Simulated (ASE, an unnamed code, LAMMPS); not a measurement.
# (8,0) carbon nanotube bundle (64 atoms): support functions against a reference

Aim: test how closely localised support functions follow the reference on (8,0) carbon nanotube bundle (64 atoms), and at what cost. A setting counts as converged where the r.m.s. difference of forces stays under 1 % of the r.m.s. force.

Calculated with the unnamed code; Kohn-Sham DFT, PBE+D4, PAW (set soft_2), plane waves.

## 1. The starting structure

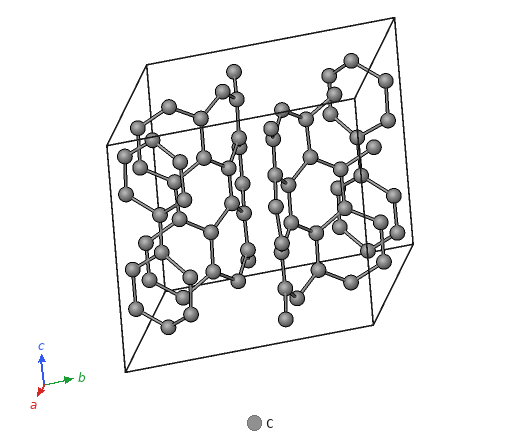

The cell as given, from the side, with the c axis up (carbon grey). Some periodic images of atoms are drawn too.

The cell holds 64 atoms: 64 C. Its edges and angles: a = 9.564 Å, b = 9.564 Å, c = 8.522 Å, α = 90.0°, β = 90.0°, γ = 120.0°. It derives from C (graphene). Graphene sheet (a = 2.46 Å) rolled into a (8,0) tube of diameter 6.26 Å, 2 periods, hexagonal bundle with 3.3 Å between walls; every coordinate displaced by a Gaussian of 0.03 Å.

## 2. Plane-wave single point

The first run fixes the reference, at a cutoff of 420 eV.

File input.yaml:

```yaml
crystal:
  lattice:
    - [9.56434, 0.0, 0.0]
    - [-4.78217, 8.28296, 0.0]
    - [0.0, 0.0, 8.52169]
  atoms:
    - { symbol: C, position: [0.32989, 0.00214, 0.16763] }
    - { symbol: C, position: [0.37196, 0.13834, 0.07645] }
    - { symbol: C, position: [0.372, 0.26594, 0.16499] }
    - { symbol: C, position: [0.29776, 0.34824, 0.07923] }
    - { symbol: C, position: [0.37327, 0.14929, 0.42079] }
    - { symbol: C, position: [0.36458, 0.26841, 0.33531] }
    - { symbol: C, position: [0.18914, 0.37689, 0.17225] }
    - { symbol: C, position: [0.05493, 0.35056, 0.08366] }
    - { symbol: C, position: [0.29598, 0.34861, 0.42169] }
    - { symbol: C, position: [0.18537, 0.3728, 0.33353] }
    - { symbol: C, position: [0.89832, 0.26081, 0.16479] }
    - { symbol: C, position: [0.76595, 0.14247, 0.08556] }
    - { symbol: C, position: [0.04615, 0.35063, 0.41886] }
    - { symbol: C, position: [0.90396, 0.27095, 0.32842] }
    - { symbol: C, position: [0.6794, 0.00378, 0.16413] }
    - { symbol: C, position: [0.62351, 0.85599, 0.08367] }
    - { symbol: C, position: [0.76806, 0.1402, 0.4166] }
    - { symbol: C, position: [0.67872, 0.00331, 0.33809] }
    - { symbol: C, position: [0.64227, 0.73408, 0.17088] }
    - { symbol: C, position: [0.70236, 0.65136, 0.08473] }
    - { symbol: C, position: [0.62722, 0.85609, 0.41254] }
    - { symbol: C, position: [0.63476, 0.73606, 0.33053] }
    - { symbol: C, position: [0.81611, 0.62867, 0.1734] }
    - { symbol: C, position: [0.95041, 0.6453, 0.08147] }
    - { symbol: C, position: [0.70367, 0.65275, 0.41816] }
    - { symbol: C, position: [0.81603, 0.6253, 0.33373] }
    - { symbol: C, position: [0.10048, 0.73276, 0.16692] }
    - { symbol: C, position: [0.23391, 0.86164, 0.08348] }
    - { symbol: C, position: [0.95449, 0.65539, 0.41611] }
    - { symbol: C, position: [0.09789, 0.7385, 0.33661] }
    - { symbol: C, position: [0.22978, 0.85812, 0.41421] }
    - { symbol: C, position: [0.32764, 0.99962, 0.33049] }
    - { symbol: C, position: [0.32945, 0.00143, 0.66312] }
    - { symbol: C, position: [0.37588, 0.14271, 0.58713] }
    - { symbol: C, position: [0.36327, 0.2642, 0.66341] }
    - { symbol: C, position: [0.30348, 0.34826, 0.57965] }
    - { symbol: C, position: [0.37807, 0.14485, 0.91842] }
    - { symbol: C, position: [0.36676, 0.26559, 0.83852] }
    - { symbol: C, position: [0.19127, 0.37836, 0.66648] }
    - { symbol: C, position: [0.05174, 0.35142, 0.58118] }
    - { symbol: C, position: [0.30128, 0.3485, 0.91669] }
    - { symbol: C, position: [0.19036, 0.38184, 0.83582] }
    - { symbol: C, position: [0.90144, 0.27214, 0.66861] }
    - { symbol: C, position: [0.76657, 0.14547, 0.58072] }
    - { symbol: C, position: [0.06104, 0.35583, 0.9166] }
    - { symbol: C, position: [0.89739, 0.26678, 0.83566] }
    - { symbol: C, position: [0.67407, 6.0e-05, 0.66857] }
    - { symbol: C, position: [0.62717, 0.85202, 0.58552] }
    - { symbol: C, position: [0.76764, 0.14024, 0.91191] }
    - { symbol: C, position: [0.68161, 0.00941, 0.83678] }
    - { symbol: C, position: [0.63999, 0.73862, 0.66686] }
    - { symbol: C, position: [0.70131, 0.65362, 0.58341] }
    - { symbol: C, position: [0.6282, 0.85202, 0.91539] }
    - { symbol: C, position: [0.63212, 0.73184, 0.83258] }
    - { symbol: C, position: [0.80913, 0.62388, 0.67258] }
    - { symbol: C, position: [0.9527, 0.64304, 0.57971] }
    - { symbol: C, position: [0.7044, 0.65257, 0.91582] }
    - { symbol: C, position: [0.81183, 0.62814, 0.83082] }
    - { symbol: C, position: [0.09809, 0.73195, 0.66461] }
    - { symbol: C, position: [0.23169, 0.85578, 0.58395] }
    - { symbol: C, position: [0.94294, 0.64737, 0.91962] }
    - { symbol: C, position: [0.09627, 0.73908, 0.83159] }
    - { symbol: C, position: [0.23108, 0.85689, 0.92138] }
    - { symbol: C, position: [0.32293, 0.004, 0.83505] }
kpoints:
  mp_grid: { grid: [2, 2, 2] }
hamiltonian:
  xc: pbe
  dispersion: d4
scf:
  occupations: { method: gaussian, width: 0.025 }
output:
  forces: true
  stress: true
  populations: true
  dos:
    method: { smearing: { sigma: 0.15 } }
    de: 0.1
    projected: { site_lists: { C: [C] } }
  eigenvalues: true
  write_density: true
  write_potential: true
  volumetric_format: npy
```

Launch:

```
dft run input.yaml --threads 8 --pin off --max-ram 15872MiB --backend cpu --events-out ev --progress --plain --runs-dir out
```

Numbers of over 12 decimals in the logs are rounded to 6 here.

Log:

```text
Engine: dft, x86_64-unknown-linux-gnu
Pseudopotentials: kind: paw
Pseudopotential: C, paw, valence charge 4, recommended cutoff 420 eV (normal), C.paw
Functional definition: PBE
  parameter kappa = 0.804
  parameter beta = 0.066725
  exchange = pbe_x(kappa = kappa, mu = beta*pi^2/3)
  correlation = pbe_c(beta = beta)
Crystal: 64 atoms, lattice volume = 675.097 Å³
Basis set: ecut = 420 eV, 13193 PW (Γ), exchange–correlation on 128×128×120 points (8 copies of the dense FFT grid, shifted against one another)
Bands: 192, of which v1, the nominal top of the filled ones, is band 128 counted from 1 (127 counted from 0)
Symmetry: 1 space group operations
Space group: P1 (ITA 1), of the structure as read, at distance tolerance 8.8e-5 Å
k-points: 8
Non-local potential: C, projectors of the file, l = 0: 2, l = 1: 2, l = 2: 1
PAW form: soft (Blöchl's): semilocal exchange-correlation on the pseudo side does not see the compensation charge
PAW one-centre angular grid: C, 110 points (default); XC on 64 Gauss nodes
Initial density: superposition of atomic densities (neutral atoms: chi_scale 0, normalization atom), corrected by the library's trained network
Initial wavefunctions: pseudopotential atomic-orbital guess
Functional: x = pbe(κ = 0.804, μ = 0.219515), c = pbe(β = 0.066725)
SCF iter   1: F=—  HF=-16051.440235 eV  |F-HF|=—  |Δ(HF+E_count)|=         —  Δρ=4.88e-3  dr2=1.07e-1  ethr=1.77e-3  ⟨swp⟩=8.9  Hψ=8301  notcnv=0  defer=287
preconditioner: auto → Resta (q_TF=auto, 2.321 Å⁻¹)  ε∞=3.3  [insulator: Δε(μ)=0.075 eV  Ē_g=14.992 eV  σ=0.025 eV  W_gap=0.97  n_scr=138 (ndim 8)  ℏωp=22.9 eV  f_vac=0.192  D(μ)=1.21/eV (n_scr^D=0)  ε∞_Penn≈3.3]
SCF iter   2: F=—  HF=-16051.484840 eV  |F-HF|=—  |Δ(HF+E_count)|=   4.46e-2  Δρ=2.61e-3  dr2=2.90e-2  ethr=4.17e-5  ⟨swp⟩=2.1  Hψ=2443  notcnv=0  defer=455
preconditioner: auto → LDOS  [insulator: Δε(μ)=0.062 eV  Ē_g=14.996 eV  σ=0.025 eV  W_gap=0.92  n_scr=138 (ndim 8)  ℏωp=22.9 eV  f_vac=0.191  D(μ)=2.39/eV (n_scr^D=8)  ε∞_Penn≈3.3  β→1.0]
SCF iter   3: F=—  HF=-16051.509782 eV  |F-HF|=—  |Δ(HF+E_count)|=   2.49e-2  Δρ=1.15e-3  dr2=2.03e-2  ethr=1.13e-5  ⟨swp⟩=2.0  Hψ=2005  notcnv=0  defer=455
SCF iter   4: F=—  HF=-16051.505907 eV  |F-HF|=—  |Δ(HF+E_count)|=   3.87e-3  Δρ=2.73e-4  dr2=1.23e-3  ethr=7.91e-6  ⟨swp⟩=2.0  Hψ=1850  notcnv=0  defer=455
SCF iter   5: F=—  HF=-16051.505715 eV  |F-HF|=—  |Δ(HF+E_count)|=   1.92e-4  Δρ=7.59e-5  dr2=4.50e-5  ethr=4.79e-7  ⟨swp⟩=2.0  Hψ=1851  notcnv=0  defer=455
SCF iter   6: F=—  HF=-16051.506112 eV  |F-HF|=—  |Δ(HF+E_count)|=   3.97e-4  Δρ=3.13e-5  dr2=1.26e-5  ethr=1.76e-8  ⟨swp⟩=2.0  Hψ=2333  notcnv=0  defer=455
SCF iter   7: F=—  HF=-16051.506110 eV  |F-HF|=—  |Δ(HF+E_count)|=   2.33e-6  Δρ=8.49e-6  dr2=3.99e-7  ethr=4.91e-9  ⟨swp⟩=2.0  Hψ=1839  notcnv=0  defer=455
SCF iter   8: F=-16051.506110 eV  HF=-16051.506110 eV  |F-HF|=1.18e-8  |Δ(HF+E_count)|=   3.70e-9  Δρ=2.81e-6  dr2=6.16e-8  ethr=3.91e-11  ⟨swp⟩=24.6  Hψ=14999  notcnv=0
SCF 1 converged in 8 iterations: F = -16051.506110 eV  dr2 = 6.16e-8
  greatest PAW one-centre occupation: 0.697 electrons in one spin orbital (limit 2), on the C atom at site 48 (counted from 0), in its partial waves of l = 0
WARN: The input density's exchange-correlation potential varies sharply where the density is thin. Do not read a vacuum level from v_tot or v_xc, or from such a field of the output density. On a cell that repeats whose density bears no net charge and no dipole along the vacuum's axis use v_es (v_loc + v_h of the components); [...]
SCF converged after 8 iterations
Free energy (F): -16051.506110 eV
Harris-Foulkes:  -16051.506110 eV  (|F-HF|=1.18e-8)
Internal energy: -16051.505246 eV  (E = F + TS)
E sigma→0 (E₀):  -16051.505678 eV
Entropy (-TS):   -0.000864 eV (-0.013 meV/atom)
Fermi energy:    5.232145 eV
--- Per-component energies (eV) ---
  E_band       = -1028.374093
  E_kinetic    = 5870.229412
  E_local      = -14523.991681  (includes V_loc(G=0)·N_el)
  E_nonlocal   = 1762.347601
  E_hartree    = 5060.335176
  E_xc         = -3082.360215
  E_vxc        = -3816.762792  (∫ρ·V_xc dr)
  E_paw        = -6362.536881  (= ΣΔE_a)
  E_vpaw       = -440.869774  (= ΣTr[D̂ρ^β])
  E_aug_tail   = 0.000515  (compensation charges beyond the density's cutoff)
  E_ewald      = -4766.165041
  E_disp       = -9.364131  (pairwise vdW)
  E_smearing   = -0.000864  (= −TS)
  E_closure    = -0.000000  (closes the sum)
  Σ components = -16051.506110   (vs F -16051.506110, Δ=0.00e0)
--- Forces (eV/Å), atoms counted from 1 ---
  atom   1  C      0.41520205    -0.44475328    -0.34833208
  atom   2  C      0.31389303     2.63793182     4.21659382
  atom   3  C     -2.25231716     0.98801044    -0.08727635
  atom   4  C      2.16372270    -0.41071054     2.68317231
  atom   5  C      1.68509595    -2.29129488    -1.13270419
  atom   6  C      0.34497877     0.19911661    -1.20650881
  atom   7  C      0.65797634     0.00581199    -2.20745793
  atom   8  C     -1.81786731    -0.69670768    -0.21458664
  atom   9  C      1.15915802    -0.00174920    -3.41150666
  atom  10  C     -0.49065619     0.83342365     1.95767048
  atom  11  C      1.66719864     3.07718827     0.19536093
  atom  12  C      0.28699845     1.25158717    -3.28366418
  atom  13  C      1.18627928     0.31370982    -1.89090054
  atom  14  C     -1.59878752    -1.61795519     1.44520507
[...]
atom  63  C     -0.56152141     0.42707261    -2.65186250
  atom  64  C      1.66569502    -2.26884093    -2.13062733
  max |Σ_I F_I| component: 2.39e-4 eV/Å
--- Stress (GPa, compression-positive) ---
        6.308652      -0.892191       0.186086
       -0.892190      10.079632       0.763360
        0.186085       0.763361       4.630005
  P = ⅓ Tr σ = 7.0061 GPa (70.061 kbar)
--- Band table (eV; the first three rows and the last of 8) ---
  k-point 0: bands = ["-14.8111", "-14.4740", "-14.3655", "-13.6094", [... 176 levels ...], "13.2326", "13.2840", "13.4093", "13.4866", "13.6834", "13.7223", "13.8740", "14.1991", "14.2312", "14.2524", "14.3425", "14.3560"]
[...]
--- Löwdin populations: 64 sites ---
  site symbol       q [e]
     0      C      3.9630
     1      C      3.9480
     2      C      3.9690
[...]
63      C      3.9452
  spilling = 0.009875 (of n_electrons = 256.000000)
```

Wall time 8.4 s (8 threads of AMD EPYC 9R45, shared host); peak memory 4.7 GiB; 63 s of CPU time.

The program notes that the exchange-correlation potential is rough where the density is thin.

Numbers from this run:

```yaml
free_energy: -16051.5061 eV
free_energy_per_atom: -250.8048 eV/atom
scf_cycles: 8
pressure: 7.006 GPa
r_m_s_force_component: 1.921 eV/Å
longest_force: 9.36 eV/Å
fermi_energy: 5.232 eV
levels_partly_filled_by_over_2_per_cent: 2
spilling_of_the_projection: 0.009875
```

Length of the force by element:

```
element  coordination  atoms  mean length of the force (eV/Å)  spread  least  most
      C           all     64                             2.89    1.64  0.351  9.36
```

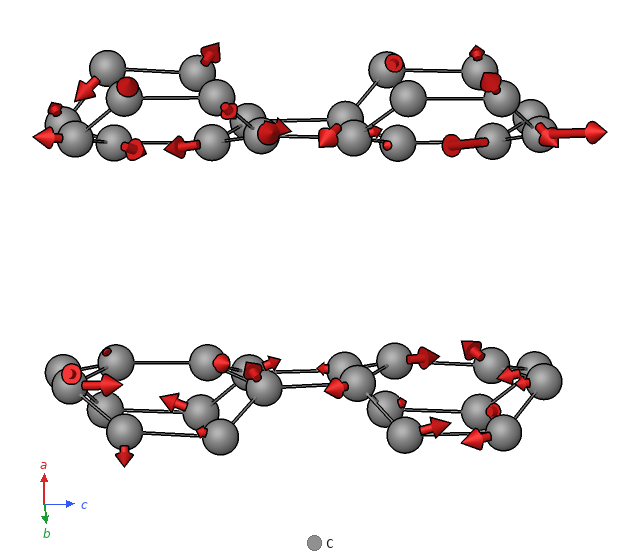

Forces as arrows; the longest in the cell is 9.36 eV/Å. Drawn is a stretch of 7 Å of the 9 Å that the cell measures along c and a slice 5 Å thick, seen along the normal of the ac plane.

The mean of these charges, 0.040 e, is only the charge that the projection spills.

Löwdin charges by element (they lack the spilled electrons, 0.040 e an atom on average):

```
element  coordination  atoms  mean charge (e)  spread   least    most
      C           all     64           0.0395   0.007  0.0237  0.0548
```

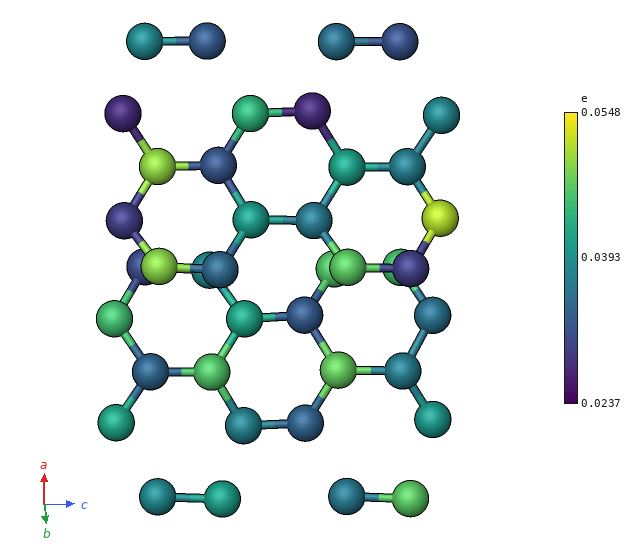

Atoms coloured by Löwdin charge. Drawn is a stretch of 7 Å of the 9 Å that the cell measures along c and a slice 5 Å thick, seen along the normal of the ac plane.

Density of states as counts of states in windows of 1 eV (from the Fermi level), total and the larger projections:

```
from (eV)  to (eV)  total   C p  C s
      -18      -17    6.7   2.5  4.1
      -17      -16   10.3   4.3  5.9
      -16      -15   10.1   4.6  5.4
      -15      -14   11.4   4.9  6.4
      -14      -13    9.1   5.6  3.4
      -13      -12   10.6   6.9  3.6
      -12      -11    8.9   6.2  2.7
      -11      -10   11.9   8.7  3.0
      -10       -9   12.2  10.0  2.0
       -9       -8   13.2  11.3  1.7
       -8       -7   27.3  24.8  2.1
       -7       -6   23.8  22.8  0.8
       -6       -5   15.9  15.0  0.7
       -5       -4   22.8  22.2  0.5
       -4       -3   15.3  15.1  0.2
       -3       -2   14.0  13.8  0.1
       -2       -1    9.0   8.9  0.0
       -1        0    2.9   2.8  0.0
        0        1    5.8   5.5  0.1
        1        2    7.0   6.6  0.2
        2        3   15.0  14.0  0.4
        3        4    7.3   5.5  0.1
        4        5   12.4   8.5  0.6
```

Between -21 and -18 eV lie 20 more states.

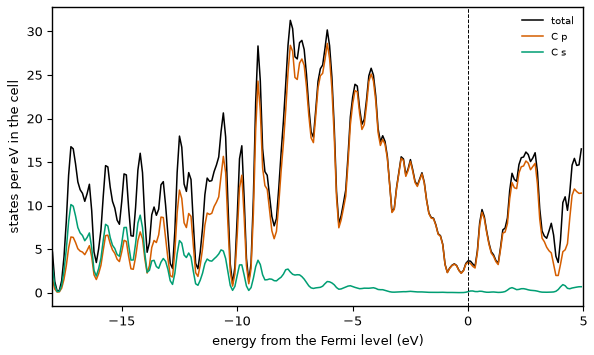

Total and projected density of states, with the broadening of the input.

The levels nearest the highest filled one (over half full), pooled over k-points and spins:

```
level less the highest filled one (eV)  occupation
                                -0.486           2
                                -0.356           2
                                -0.264           2
                               -0.0986           2
                               -0.0565           2
                                     0        1.91
                                0.0593       0.093
                                 0.175           0
                                 0.224           0
                                 0.227           0
                                 0.414           0
                                 0.529           0
```

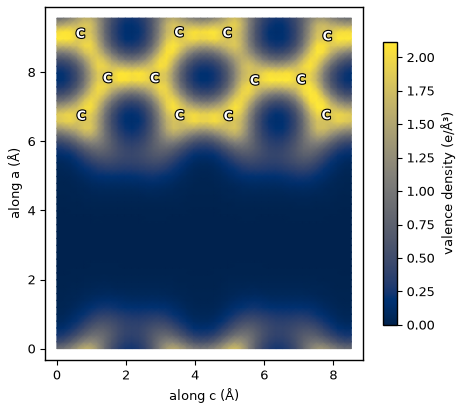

Valence density in the ca plane at fractional y = 0.643, with atoms of C within 0.2 Å of it. It is the smooth field of the valence electrons, not physical close to the nuclei.

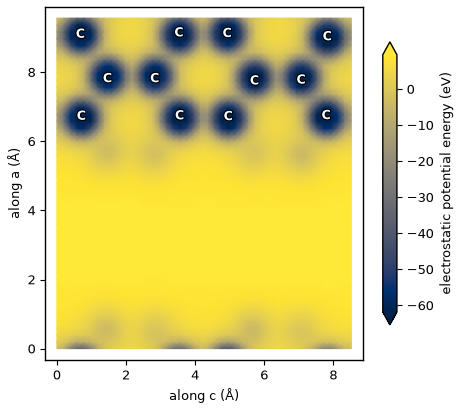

Electrostatic potential energy in the ca plane at fractional y = 0.643, with atoms of C within 0.2 Å of it. With pseudopotentials it is smooth inside the atoms' cores, unlike the true potential.

Löwdin charges run from +0.02 to +0.05 e, about a mean that is the spilled charge alone. Within 0.4 eV of the Fermi level the largest share is C p (97 % of the projected weight).

## 3. Local order

These statistics describe the geometry on which the runs were made.

Density 1.89 g/cm³, 10.55 Å³ an atom.

Pair distribution function in bins of 0.2 Å:

```
r (Å)  total
 1.20   0.08
 1.40   6.17
 1.60   0.11
 1.80   0.00
 2.00   0.00
 2.20   0.08
 2.40   3.88
 2.60   0.36
 2.80   1.49
 3.00   0.06
 3.20   0.00
 3.40   0.23
 3.60   1.03
 3.80   1.31
 4.00   1.14
 4.20   1.14
 4.40   0.99
 4.60   0.60
 4.80   1.05
 5.00   1.26
 5.20   1.13
 5.40   0.80
 5.60   1.07
 5.80   0.84
 6.00   1.13
 6.20   1.55
 6.40   1.37
 6.60   0.90
```

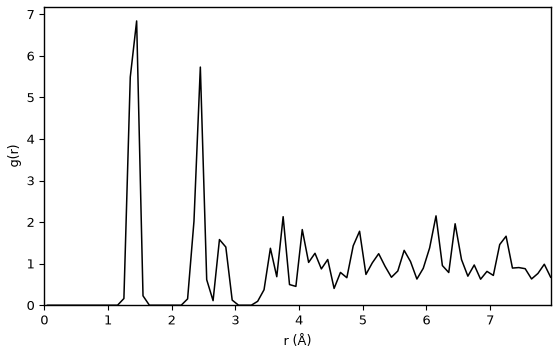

Pair distribution functions.

Bonds by pair of elements; cutoffs follow the first minimum of g(r), held within bounds set by covalent radii, and pairs that aren't listed don't count as bonded:

```
pair A-B  cutoff (Å)  bonds  mean length (Å)  spread (Å)  shortest (Å)  B about A  A about B
     C-C        1.85     96             1.42       0.044          1.27          3          3
```

How many atoms have how many bonded neighbours:

```
element  mean   3
      C     3  64
```

Bond angles (no mean is given where the spread exceeds 20°):

```
angle  count  mean (°)  spread (°)
C-C-C    192       119         3.4
```

Rings of the network by King's shortest-path rule, up to 12 atoms, one path for each pair of neighbours; H, halogens, alkali and alkaline-earth atoms are left out, and the last column divides by all other atoms, bonded or not:

```
ring size (atoms)  rings  per network atom
                6     32               0.5
```

Counting bonds as in the table, all C atoms have 3 bonded neighbours. The C-C-C angle averages 119° with a spread of 3°. All rings counted have 6 atoms.

(Continued in part 2 of 2.)

[Logs are printed without paths, hosts, clocks, repeated set-up lines and the standing remarks that a program may print on its own settings, such as how far it seeks lower states.]

[Hosts, paths, dates, database ids (printed as entryN), source tags and the programs' standing remarks are cut or masked in the printed files.]
